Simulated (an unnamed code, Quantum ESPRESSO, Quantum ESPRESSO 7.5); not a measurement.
# 1T-SbSeBr, 1 layer: biaxial strain by an ASE script

Aim: band edges, gap and stiffness of 1T-SbSeBr, 1 layer under biaxial strain.

Program: Quantum ESPRESSO 7.5. Level of theory: plane-wave DFT, PBE, GBRV ultrasoft pseudopotentials (geometry by the unnamed code with PAW datasets; geometry under PBE). Results are calculated unless marked as measured.

## Step 1: The structure

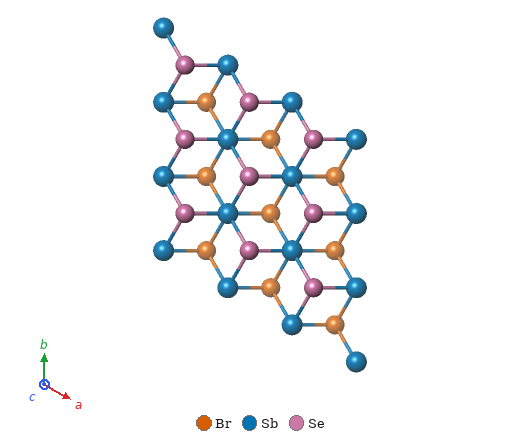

The starting structure, seen from above (bromine orange, antimony blue, selenium pink). 3×3×1 cells are drawn. Some periodic images of atoms are drawn too.

The cell holds 3 atoms: 1 Br, 1 Sb and 1 Se. Its edges and angles: a = 4.120 Å, b = 4.120 Å, c = 17.907 Å, α = 90.0°, β = 90.0°, γ = 120.0°. It derives from SbSeBr. Vacuum lies along c.

This sheet is a model structure: its symmetry is held, and its stability is not tested here.

## Step 2: Relaxation with the unnamed code

The geometry comes first, from a plane-wave PAW code, so that the later runs on this slab share one structure.

The input, input.yaml:

```yaml
crystal:
  lattice:
    - [4.12, 0.0, 0.0]
    - [-2.06, 3.5680246636, 0.0]
    - [0.0, 0.0, 17.9069006329]
  atoms:
    - { symbol: Br, position: [0.6666666667, 0.3333333333, 0.418832949] }
    - { symbol: Sb, position: [0.0, 0.0, 0.503345584] }
    - { symbol: Se, position: [0.3333333333, 0.6666666667, 0.581167051] }
kpoints:
  mp_grid: { grid: [12, 12, 1] }
hamiltonian:
  xc: pbe
scf:
  occupations: { method: fermi_dirac, width: 0.05 }
  convergence: { dr2_threshold: 1.0e-08 }
efield:
  axis: 3
  dipole_correction: true
  ramp_position: 0.97
  ramp_width: 0.04
relax:
  f_tol: 0.01
  cell: { fix: [c, alpha, beta] }
output:
  write_potential: true
  write_density: true
  volumetric_format: npy
```

On the command line:

```console
dft run input.yaml --threads 4 --pin off --max-ram 8192MiB --backend cpu --events-out ev --progress --plain --runs-dir out
```

Numbers of over 12 decimals in the logs are rounded to 6 here.

The program printed:

```text
Warning: relax.cell: scf.convergence.dr2_threshold = 1e-8 eV is looser than the 3e-10 eV advised for a relaxation that steers and ends on the stress (1e-10 eV for each atom of the cell: 3). What an SCF threshold leaves in a stress goes as its square root, and in the free energy as the threshold itself, and one threshold admits the most on a small cell: [figures from the program's tests cut] Set scf.convergence.dr2_threshold to 3e-10 eV or tighter. The threshold is an SCF's pass mark: one that does not reach it within its budget of iterations ends unconverged, or closes short of it on a stop that the run arms, and scf.convergence.dr2_threshold's page says what that costs each kind of run
Engine: dft, aarch64-unknown-linux-gnu
Pseudopotentials: kind: paw
Pseudopotential: Br, paw, valence charge 7, recommended cutoff 420 eV (normal), Br.paw
Pseudopotential: Sb, paw, valence charge 15, recommended cutoff 420 eV (normal), Sb.paw
Pseudopotential: Se, paw, valence charge 16, recommended cutoff 420 eV (normal), Se.paw
Functional definition: PBE
  parameter kappa = 0.804
  parameter beta = 0.066725
  exchange = pbe_x(kappa = kappa, mu = beta*pi^2/3)
  correlation = pbe_c(beta = beta)
Crystal: 3 atoms, lattice volume = 263.236 Å³
Basis set: ecut = 420 eV, 5075 PW (Γ), exchange–correlation on 60×60×240 points (8 copies of the dense FFT grid, shifted against one another)
Bands: 23, of which v1, the nominal top of the filled ones, is band 19 counted from 1 (18 counted from 0)
Symmetry: 6 space group operations
Space group: P3m1 (ITA 156), of the structure as read, at distance tolerance 6.4e-5 Å
k-points: 19 of 144 (time reversal used)
Non-local potential: Br, projectors of the file, l = 0: 2, l = 1: 2, l = 2: 2
Non-local potential: Sb, projectors of the file, l = 0: 2, l = 1: 2, l = 2: 2, l = 3: 2
Non-local potential: Se, projectors of the file, l = 0: 2, l = 1: 2, l = 2: 3, l = 3: 1
PAW form: soft (Blöchl's): semilocal exchange-correlation on the pseudo side does not see the compensation charge
PAW one-centre angular grid: Br, 110 points (default); XC on 64 Gauss nodes
PAW one-centre angular grid: Sb, 590 points (default); XC on 64 Gauss nodes
PAW one-centre angular grid: Se, 590 points (default); XC on 64 Gauss nodes
Initial density: superposition of atomic densities (neutral atoms: chi_scale 0, normalization atom), corrected by the library's trained network
Initial wavefunctions: pseudopotential atomic-orbital guess
Functional: x = pbe(κ = 0.804, μ = 0.219515), c = pbe(β = 0.066725)
SCF iter   1: F=—  HF=-14737.680406 eV  |F-HF|=—  |Δ(HF+E_count)|=         —  Δρ=9.58e-4  dr2=4.75e-3  ethr=1.77e-3  p=-0.009 e·Å  D=-6.08e-3 V/Å  ΔV_dip=0.11 eV  dr2_dipole=4.24e-4  V_vac-E_F(+/−)=5.38/5.27 eV  ⟨swp⟩=8.2  Hψ=2383  notcnv=0
efield: sawtooth ramp at fractional position 0.9700 (set: `efield.ramp_position`, or a place that a band, a saddle search or an elastic batch's reference lends), width 0.0400; the density the first Hamiltonian is built on has a dipole p = -0.009 e·Å; the dipole correction subtracts the counter field D = -6.08e-3 V/Å, which shifts the + side's vacuum level by +0.11 eV against the − side's; the planar-averaged density in the ramp window peaks in size at 8.2e-6 e/Å³
preconditioner: auto → Resta (q_TF=auto, 1.976 Å⁻¹)  ε∞=2.0  [insulator: Δε(μ)=0.602 eV  Ē_g=9.573 eV  σ=0.050 eV  W_gap=0.99  n_scr=40 (ndim 8)  ℏωp=9.7 eV  f_vac=0.653  D(μ)=0.00/eV (n_scr^D=0)  ε∞_Penn≈2.0  vacuum switching on, ρ_ref=6.6e-3 e/Å³]
SCF iter   2: F=—  HF=-14737.681628 eV  |F-HF|=—  |Δ(HF+E_count)|=   1.22e-3  Δρ=5.91e-4  dr2=1.43e-3  ethr=1.25e-5  p=-0.018 e·Å  D=-1.26e-2 V/Å  ΔV_dip=0.23 eV  dr2_dipole=2.10e-5  V_vac-E_F(+/−)=5.49/5.26 eV  ⟨swp⟩=2.2  Hψ=935  notcnv=0
SCF iter   3: F=—  HF=-14737.682111 eV  |F-HF|=—  |Δ(HF+E_count)|=   4.83e-4  Δρ=3.27e-4  dr2=1.49e-3  ethr=3.77e-6  p=-0.017 e·Å  D=-1.14e-2 V/Å  ΔV_dip=0.20 eV  dr2_dipole=4.23e-4  V_vac-E_F(+/−)=5.48/5.27 eV  ⟨swp⟩=2.9  Hψ=734  notcnv=0
SCF iter   4: F=—  HF=-14737.682167 eV  |F-HF|=—  |Δ(HF+E_count)|=   5.59e-5  Δρ=2.09e-4  dr2=5.38e-4  ethr=3.77e-6  p=-0.022 e·Å  D=-1.54e-2 V/Å  ΔV_dip=0.28 eV  dr2_dipole=1.10e-4  V_vac-E_F(+/−)=5.52/5.24 eV  ⟨swp⟩=1.9  Hψ=527  notcnv=0
SCF iter   5: F=—  HF=-14737.682171 eV  |F-HF|=—  |Δ(HF+E_count)|=   4.18e-6  Δρ=8.04e-5  dr2=4.87e-5  ethr=1.42e-6  p=-0.021 e·Å  D=-1.47e-2 V/Å  ΔV_dip=0.26 eV  dr2_dipole=6.96e-6  V_vac-E_F(+/−)=5.52/5.25 eV  ⟨swp⟩=1.3  Hψ=475  notcnv=0
SCF iter   6: F=—  HF=-14737.682186 eV  |F-HF|=—  |Δ(HF+E_count)|=   1.45e-5  Δρ=2.32e-5  dr2=2.80e-6  ethr=1.28e-7  p=-0.021 e·Å  D=-1.47e-2 V/Å  ΔV_dip=0.26 eV  dr2_dipole=2.22e-7  V_vac-E_F(+/−)=5.52/5.26 eV  ⟨swp⟩=2.1  Hψ=501  notcnv=0
SCF iter   7: F=—  HF=-14737.682194 eV  |F-HF|=—  |Δ(HF+E_count)|=   8.53e-6  Δρ=4.11e-6  dr2=4.94e-8  ethr=7.38e-9  p=-0.021 e·Å  D=-1.47e-2 V/Å  ΔV_dip=0.26 eV  dr2_dipole=1.92e-10  V_vac-E_F(+/−)=5.52/5.26 eV  ⟨swp⟩=2.0  Hψ=598  notcnv=0
SCF iter   8: F=-14737.682195 eV  HF=-14737.682195 eV  |F-HF|=4.52e-9  |Δ(HF+E_count)|=   1.21e-7  Δρ=9.02e-7  dr2=2.84e-9  ethr=2.63e-11  p=-0.021 e·Å  D=-1.47e-2 V/Å  ΔV_dip=0.26 eV  dr2_dipole=5.82e-11  V_vac-E_F(+/−)=5.52/5.26 eV  ⟨swp⟩=9.9  Hψ=3023  notcnv=0
SCF 1 converged in 8 iterations: F = -14737.682195 eV  dr2 = 2.84e-9
  greatest PAW one-centre occupation: 1.000 electrons in one spin orbital (limit 2), on the Se atom at site 2 (counted from 0), in its partial waves of l = 2
relax step   1: F+E_penalty+E_count = -14737.68219458 eV  Δ(F+E_penalty+E_count) = +0.000e0 eV  max|allowed force component| = 1.767e0 eV/Å  Δτ_max = 0.0000 Å  P = +2.026 GPa  Ω = 263.236 Å³  fix = [c, alpha, beta]  reactions: c +2.473 GPa  (8 SCF iters, accepted)
Crystal: 3 atoms, lattice volume = 266.467 Å³
Basis set: ecut = 420 eV, 5123 PW (Γ), exchange–correlation on 60×60×240 points (8 copies of the dense FFT grid, shifted against one another)
Initial density: handed on by an earlier stage of this run
Initial wavefunctions: those handed on with the density
iter 1 solved again at ethr=5.13e-4 eV; its pass at ethr=3.10e-3 eV (dr2=1.95e-1 eV) is discarded
SCF iter   1: F=—  HF=-14738.045734 eV  |F-HF|=—  |Δ(HF+E_count)|=         —  Δρ=3.58e-3  dr2=2.14e-1  ethr=5.13e-4  p=-0.022 e·Å  D=-1.47e-2 V/Å  ΔV_dip=0.26 eV  dr2_dipole=5.85e-2  V_vac-E_F(+/−)=5.47/5.21 eV  ⟨swp⟩=1.3  Hψ=2564  notcnv=0
[...]
SCF iter   8: F=-14738.032067 eV  HF=-14738.032067 eV  |F-HF|=9.62e-9  |Δ(HF+E_count)|=   6.65e-8  Δρ=1.53e-6  dr2=4.66e-9  ethr=2.63e-11  p=0.045 e·Å  D=3.06e-2 V/Å  ΔV_dip=-0.55 eV  dr2_dipole=1.51e-12  V_vac-E_F(+/−)=5.18/5.73 eV  ⟨swp⟩=10.1  Hψ=2826  notcnv=0
SCF 3 converged in 8 iterations: F = -14738.032067 eV  dr2 = 4.66e-9
relax step   3: F+E_penalty+E_count = -14738.03206705 eV  Δ(F+E_penalty+E_count) = -1.830e-2 eV  max|allowed force component| = 1.896e-1 eV/Å  Δτ_max = 0.1120 Å  P = -0.454 GPa  Ω = 264.621 Å³  energy of the carried Pulay correction = -5.902e-5 eV  fix = [c, alpha, beta]  reactions: c -0.359 GPa  (8 SCF iters, accepted)
[...]
relax step   4: F+E_penalty+E_count = -14738.04300096 eV  Δ(F+E_penalty+E_count) = -1.093e-2 eV  max|allowed force component| = 5.373e-2 eV/Å  Δτ_max = 0.0199 Å  P = -0.135 GPa  Ω = 260.924 Å³  energy of the carried Pulay correction = +9.923e-5 eV  fix = [c, alpha, beta]  reactions: c -0.055 GPa  (7 SCF iters, accepted)
[...]
relax step   5: F+E_penalty+E_count = -14738.04462254 eV  Δ(F+E_penalty+E_count) = -1.622e-3 eV  max|allowed force component| = 1.664e-2 eV/Å  Δτ_max = 0.0045 Å  P = -0.001 GPa  Ω = 258.303 Å³  energy of the carried Pulay correction = +2.128e-4 eV  fix = [c, alpha, beta]  reactions: c +0.019 GPa  (7 SCF iters, accepted)
[...]
relax step   6: F+E_penalty+E_count = -14738.04469736 eV  Δ(F+E_penalty+E_count) = -7.482e-5 eV  max|allowed force component| = 1.783e-3 eV/Å  Δτ_max = 0.0037 Å  P = +0.002 GPa  Ω = 257.887 Å³  energy of the carried Pulay correction = +2.309e-4 eV  fix = [c, alpha, beta]  reactions: c +0.003 GPa  (6 SCF iters, accepted)
Initial wavefunctions: pseudopotential atomic-orbital guess (no wavefunctions were taken with the density)
iter 1 solved again at ethr=1.65e-6 eV; its pass at ethr=3.10e-3 eV (dr2=6.28e-4 eV) is discarded
SCF iter   1: F=—  HF=-14738.044479 eV  |F-HF|=—  |Δ(HF+E_count)|=         —  Δρ=8.35e-6  dr2=3.03e-8  ethr=1.65e-6  p=0.039 e·Å  D=2.71e-2 V/Å  ΔV_dip=-0.49 eV  dr2_dipole=9.03e-12  V_vac-E_F(+/−)=5.10/5.58 eV  ⟨swp⟩=3.0  Hψ=3419  notcnv=0
efield: sawtooth ramp at fractional position 0.9700 (set: `efield.ramp_position`, or a place that a band, a saddle search or an elastic batch's reference lends), width 0.0400; the density the first Hamiltonian is built on has a dipole p = 0.039 e·Å; the dipole correction subtracts the counter field D = 2.71e-2 V/Å, which shifts the + side's vacuum level by -0.49 eV against the − side's; the planar-averaged density in the ramp window peaks in size at 7.3e-6 e/Å³
eigensolver tolerance schedule: the retry pair's looser diagonalisation over-reported the residual by 20691.50 of it (diagonalisation noise at an unbounded share of the residual, at the tolerance the schedule requests for it); recorded, not acted on — ethr = c·dr2/N_el stays at c = 1.0e-1
preconditioner: auto → Resta (q_TF=auto, 1.983 Å⁻¹)  ε∞=2.2  [insulator: Δε(μ)=1.223 eV  Ē_g=8.989 eV  σ=0.050 eV  W_gap=1.00  n_scr=40 (ndim 8)  ℏωp=9.8 eV  f_vac=0.627  D(μ)=0.00/eV (n_scr^D=0)  ε∞_Penn≈2.2  vacuum switching on, ρ_ref=5.9e-3 e/Å³]
SCF iter   2: F=—  HF=-14738.044486 eV  |F-HF|=—  |Δ(HF+E_count)|=   6.98e-6  Δρ=4.96e-6  dr2=1.32e-8  ethr=7.98e-11  p=0.039 e·Å  D=2.71e-2 V/Å  ΔV_dip=-0.49 eV  dr2_dipole=3.13e-10  V_vac-E_F(+/−)=5.10/5.58 eV  ⟨swp⟩=4.1  Hψ=1322  notcnv=0
SCF iter   3: F=—  HF=-14738.044486 eV  |F-HF|=—  |Δ(HF+E_count)|=   2.31e-8  Δρ=1.99e-6  dr2=1.14e-8  ethr=2.63e-11  p=0.039 e·Å  D=2.71e-2 V/Å  ΔV_dip=-0.49 eV  dr2_dipole=2.68e-9  V_vac-E_F(+/−)=5.10/5.58 eV  ⟨swp⟩=12.4  Hψ=3335  notcnv=0
SCF iter   4: F=—  HF=-14738.044487 eV  |F-HF|=—  |Δ(HF+E_count)|=   4.72e-9  Δρ=1.26e-6  dr2=1.65e-8  ethr=2.63e-11  p=0.039 e·Å  D=2.71e-2 V/Å  ΔV_dip=-0.49 eV  dr2_dipole=5.02e-9  V_vac-E_F(+/−)=5.10/5.58 eV  ⟨swp⟩=8.4  Hψ=2525  notcnv=0
SCF iter   5: F=-14738.044486 eV  HF=-14738.044486 eV  |F-HF|=5.06e-10  |Δ(HF+E_count)|=  9.70e-10  Δρ=4.61e-7  dr2=6.90e-10  ethr=2.63e-11  p=0.039 e·Å  D=2.71e-2 V/Å  ΔV_dip=-0.49 eV  dr2_dipole=1.66e-10  V_vac-E_F(+/−)=5.10/5.58 eV  ⟨swp⟩=7.0  Hψ=2341  notcnv=0
SCF 7 converged in 5 iterations: F = -14738.044486 eV  dr2 = 6.90e-10
relax step   7: F+E_penalty+E_count = -14738.04448650 eV  Δ(F+E_penalty+E_count) = +2.109e-4 eV  max|allowed force component| = 1.788e-3 eV/Å  Δτ_max = 0.0000 Å  P = +0.002 GPa  Ω = 257.887 Å³  fix = [c, alpha, beta]  reactions: c +0.003 GPa  stress off target by 9.11e-4 GPa on what of the cell is left free  SCF on the basis re-selected at this cell (its energy is not comparable with the rows above)  (5 SCF iters)
basis re-selected at this cell: Δ(F+E_penalty+E_count) = +2.109e-4 eV, ΔP = -0.000 GPa vs the last step (what re-selecting the basis moved, of the pressure what is left beyond the Pulay correction that the steps carried, after the strain that the cell walked since its last selection, with what the two solves' SCF thresholds leave and, on support functions, any second-order correction that the steps lacked; it is no m [...]
SCF converged after 5 iterations
Free energy (F): -14738.044486 eV
Harris-Foulkes:  -14738.044486 eV  (|F-HF|=5.06e-10)
Internal energy: -14738.044486 eV  (E = F + TS)
E sigma→0 (E₀):  -14738.044486 eV
Entropy (-TS):   -0.000000 eV (-0.000 meV/atom)
Fermi energy:    -1.202566 eV
Dipole field:    D = 0.027089 V/Å  (p = 0.038606 e·Å, saw-weighted, corrected)
Work function:   Φ+ = 5.0990 eV   Φ− = 5.5841 eV
Levels:          The Fermi level and band energies are counted from a zero that moves with the ramp; work functions are not
--- Per-component energies (eV) ---
  E_band       = -926.143549
  E_kinetic    = 455.356623
  E_local      = -19421.155124  (includes V_loc(G=0)·N_el)
  E_nonlocal   = -164.802826
  E_hartree    = 9391.908622
  E_xc         = -505.668663
  E_vxc        = -295.801665  (∫ρ·V_xc dr)
  E_paw        = -8731.001236  (= ΣΔE_a)
  E_vpaw       = -282.924752  (= ΣTr[D̂ρ^β])
  E_aug_tail   = -0.000595  (compensation charges beyond the density's cutoff)
  E_efield     = 0.000523  (sawtooth field / dipole correction)
  E_vefield    = -0.631808  (∫n·V_field dr)
  E_ewald      = 4237.318190
  E_smearing   = -0.000000  (= −TS)
  E_closure    = 0.000000  (closes the sum)
  Σ components = -14738.044486   (vs F -14738.044486, Δ=0.00e0)
--- Forces (eV/Å), atoms counted from 1 ---
  atom   1  Br     0.00000000    -0.00000000    -0.00178969
  atom   2  Sb    -0.00000000    -0.00000000     0.00070176
  atom   3  Se     0.00000000     0.00000000     0.00108378
  max |Σ_I F_I| component: 4.14e-6 eV/Å
--- Stress (GPa, compression-positive) ---
        0.000911       0.000000      -0.000000
        0.000000       0.000911      -0.000000
       -0.000000      -0.000000       0.003060
  P = ⅓ Tr σ = 0.0016 GPa (0.016 kbar)
--- Band table (eV; the first three rows and the last of 19) ---
  k-point 0: bands = [... 15 lower, -3.5098, -3.0264, -3.0264, -2.3246, -0.6645, 0.5026, 0.5026, 3.4428]
  k-point 1: bands = [... 15 lower, -3.6442, -3.2986, -3.0152, -2.0608, -0.3589, 0.4782, 0.6147, 3.5431]
  k-point 2: bands = [... 15 lower, -3.9335, -3.5193, -3.0375, -1.9003, -0.0371, 0.8273, 0.8821, 3.7582]
  k-point 18: bands = [... 15 lower, -5.4178, -3.6804, -3.4395, -2.2473, 1.1278, 1.5192, 2.0491, 5.4496]
--- Relaxed structure (6 steps of the walk, 6 accepted, 1 SCFs on fresh bases) ---
  F+E_penalty+E_count = -14738.04448650 eV   max|allowed force component| = 1.788e-3 eV/Å   (the final SCF, on the basis selected at the relaxed cell)
  cell:  # Å, volume = 257.8868 Å³
    - [4.077923, 0.0, 0]
    - [-2.038962, 3.531585, 0]
    - [0, 0, 17.9069006329]
  atoms:
    - { symbol: Br, position: [0.666667, 0.333333, 0.402350] }
    - { symbol: Sb, position: [2.438163987436116e-18, 0, 0.507721] }
    - { symbol: Se, position: [0.333333, 0.666667, 0.593274] }
```

It took 14 s on 4 threads of Arm Neoverse V2, shared host; peak memory 0.61 GiB.

The steps of the relaxation:

| step | energy less that of the first step (eV) | largest force component (eV/Å) | pressure (GPa) | volume (Å³) |
| --- | --- | --- | --- | --- |
| 1 | 0.0000 | 1.7666 | 2.03 | 263.24 |
| 2 | -0.3316 | 0.4006 | 0.20 | 266.47 |
| 3 | -0.3499 | 0.1896 | -0.45 | 264.62 |
| 4 | -0.3608 | 0.0537 | -0.13 | 260.92 |
| 5 | -0.3624 | 0.0166 | 0.00 | 258.30 |
| 6 | -0.3625 | 0.0018 | 0.00 | 257.89 |
| 7* | -0.3623 | 0.0018 | 0.00 | 257.89 |

Relaxation steps marked * repeat the geometry before them on a plane-wave basis chosen anew for their cell, so energy and pressure can jump there.

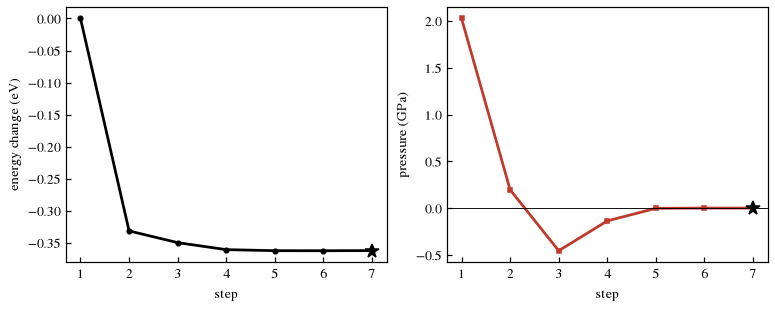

Energy and pressure along the relaxation. Stars mark steps on a basis chosen anew.

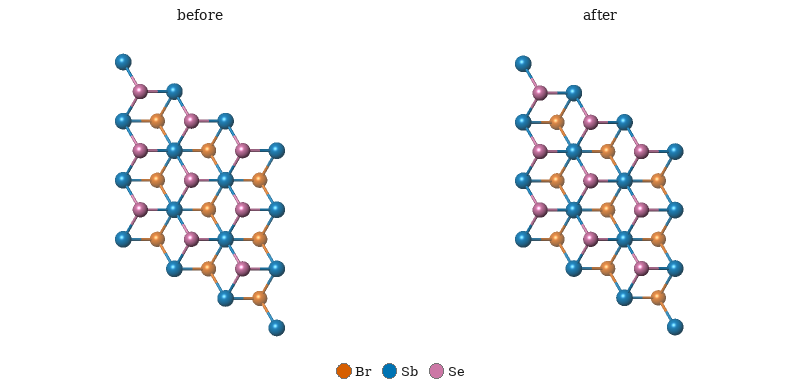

The structure before and after the relaxation, drawn at the same scale.

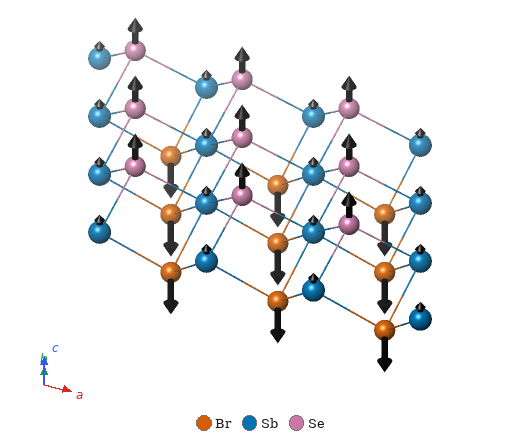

Displacements in the relaxation, exaggerated, measured against the changing cell; the longest in the cell stands for 0.30 Å. 3×3×1 cells are drawn. Some periodic images of atoms are drawn too.

| cell as run | before | after | change |
| --- | --- | --- | --- |
| a (Å) | 4.120 | 4.078 | -1.0 % |
| b (Å) | 4.120 | 4.078 | -1.0 % |

The atoms that moved most (Å, along periodic axes as changes of fractional coordinates times the final cell, across vacuum about the mean position):

| atom | dx | dy | dz | length |
| --- | --- | --- | --- | --- |
| Br1 | 0.000 | 0.000 | -0.295 | 0.295 |
| Se3 | 0.000 | 0.000 | 0.217 | 0.217 |
| Sb2 | 0.000 | 0.000 | 0.078 | 0.078 |

Final coordinates:

```xyz
3
Lattice="4.0779 0.0000 0.0000 -2.0390 3.5316 0.0000 0.0000 0.0000 17.9069" Properties=species:S:1:pos:R:3
Br    2.0390    1.1772    7.2048
Sb    0.0000    0.0000    9.0917
Se    0.0000    2.3544   10.6237
```

Numbers from this step:

* free energy: -14738.0445 eV
* Fermi energy: -1.203 eV
* gap by band count: 1.223 eV
* symmetry operations: 6
* dipole along the normal: 0.03861 e·Å
* vacuum level at the upper face over a Fermi level inside the gap: 5.099 eV
* vacuum level at the lower face over a Fermi level inside the gap: 5.584 eV

(Part 1 of 2 ends here.)

[Logs are printed without paths, hosts, clocks, repeated set-up lines and the standing remarks that a program may print on its own settings, such as how far it seeks lower states.]

[Hosts, paths, dates, database ids (printed as entryN), source tags and the programs' standing remarks are cut or masked in the printed files.]

[Maps of the electrostatic potential energy from the unnamed code leave out the sawtooth potential of an applied field or a dipole correction, so their vacuum need not be flat; planar profiles and work functions include it.]
